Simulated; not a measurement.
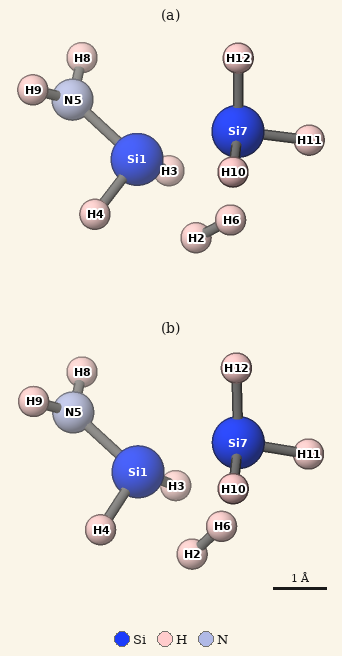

The structure of Si2NH9 before (top) and after (bottom) a constrained relaxation, at one scale.

Style: ball-and-stick. Shown at a tilt.

The reaction that was planned forms Si1–Si7, H2–H6 and breaks Si1–H2, H6–Si7 (atoms numbered from 1 in input order).

Level of theory: RKS PBE0-D4/def2-SVP. Set-up: held fixed: the distance between atoms 1 (Si) and 7 (Si), the distance between atoms 2 (H) and 6 (H), the distance between atoms 1 (Si) and 2 (H), the distance between atoms 6 (H) and 7 (Si), counting from 1; force threshold 0.04 eV/Å; at most 150 steps.

Q: Summarise the run.

A: After 4 geometry steps the energy has fallen by 0.243 eV. The largest force component left free by the constraints goes from 0.68 to 0.035 eV/Å. The atom that moves furthest after the best rigid fit is H6 (0.24 Å). By element the largest moves are H 0.24 Å, Si 0.05 Å, N 0.02 Å. Some distances before and after: Si1–H6 2.287 → 2.035 Å, Si1–H3 1.461 → 1.491 Å, Si7–H10 1.472 → 1.501 Å, Si7–H11 1.475 → 1.501 Å. Among the angles between lasting bonds that change: H4–Si1–N5 100.1° → 104.7°, H11–Si7–H12 102.7° → 107.1°, H3–Si1–N5 101.1° → 105.0°. Cost: 6 s on 4 threads of Arm Neoverse V2, with other jobs on the host.
